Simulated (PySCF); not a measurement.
# Atomic calculation, with input and output: No⁶⁶⁺

- system: No⁶⁶⁺, configuration 1s2 2s2 2p6 3s2 3p6 3d10 4s2 4p6, multiplicity 1.
- method: unrestricted r2SCAN, even-tempered 17s11p7d4f4g, non-relativistic, point nucleus (PySCF)

### Input
```python
from pyscf import gto, scf, dft, mp, cc
mol = gto.M(atom="No 0 0 0", charge=66, spin=0, symmetry="D2h",
            basis=gto.etbs([(0, 17, 11, 2.5), (1, 11, 15, 2.5), (2, 7, 26, 2.5), (3, 4, 72, 2.7), (4, 4, 110, 2.7)]))
mf = dft.UKS(mol, xc="R2SCAN")
mf.irrep_nelec = {'Ag': (6, 6), 'B1g': (1, 1), 'B2g': (1, 1), 'B3g': (1, 1), 'B1u': (3, 3), 'B2u': (3, 3), 'B3u': (3, 3)}
mf.kernel()
```

The script is an equivalent of what the driver set up; the driver started from orbitals of its own, so the log can be shorter than this script's would be, and it computed the properties (radii, ⟨L²⟩, response) afterwards. It held the occupations shell by shell, which the script's counts by irreducible representation don't always enforce.

### Log (extracts)
```
damping factor = 0
level_shift factor = 0
DIIS = <class 'pyscf.scf.diis.CDIIS'>
diis_start_cycle = 1
diis_space = 10
diis_damp = 0
SCF conv_tol = 1e-09
SCF conv_tol_grad = None
number electrons alpha = 18  beta = 18
XC functionals = R2SCAN
    J. W. Furness, A. D. Kaplan, J. Ning, J. P. Perdew, and J. Sun.,  J. Phys. Chem. Lett. 11, 8208-8215 (2020)
    J. W. Furness, A. D. Kaplan, J. Ning, J. P. Perdew, and J. Sun.,  J. Phys. Chem. Lett. 11, 9248-9248 (2020)
    J. W. Furness, A. D. Kaplan, J. Ning, J. P. Perdew, and J. Sun.,  J. Phys. Chem. Lett. 11, 8208-8215 (2020)
    J. W. Furness, A. D. Kaplan, J. Ning, J. P. Perdew, and J. Sun.,  J. Phys. Chem. Lett. 11, 9248-9248 (2020)
cycle= 1 E= -29026.33274957  delta_E= -0.00737  |g|= 0.025  |ddm|= 0.0741
cycle= 2 E= -29026.3327518095  delta_E= -2.24e-06  |g|= 0.00339  |ddm|= 0.0012
cycle= 3 E= -29026.3327518494  delta_E= -3.99e-08  |g|= 8.03e-05  |ddm|= 0.000144
cycle= 4 E= -29026.3327518494  delta_E= -3.64e-11  |g|= 8.3e-07  |ddm|= 1.79e-06
converged SCF energy = -29026.3327518494  <S^2> = -1.0658141e-14  2S+1 = 1
```

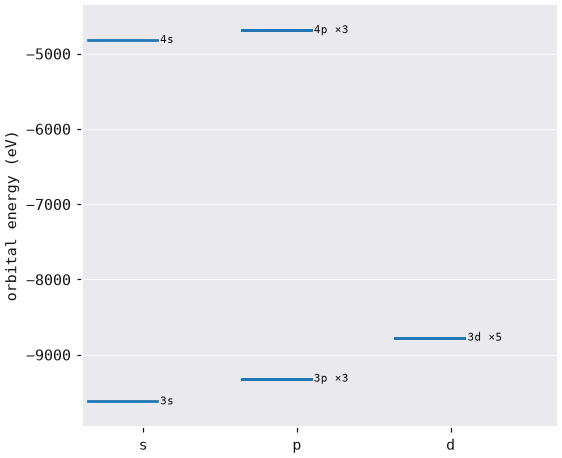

**Figure 1.** Orbital energies of the mean field, from the top down to −9622 eV, by angular momentum; ×n counts the orbitals under one label. The highest filled orbital is 4p at −4688 eV, the lowest empty one d at −4397 eV.

### Summary

| quantity | value |
| --- | --- |
| outcome | converged |
| total energy | −29026.3328 hartree |
| kinetic energy | 29007.6909 hartree |
| SCF iterations | 4 |
| hardware | 1 CPU thread, shared host |
| CPU time | 3.3 s (integrals apart) |

### Remarks

Relativity is left out, which matters for an atom this heavy.
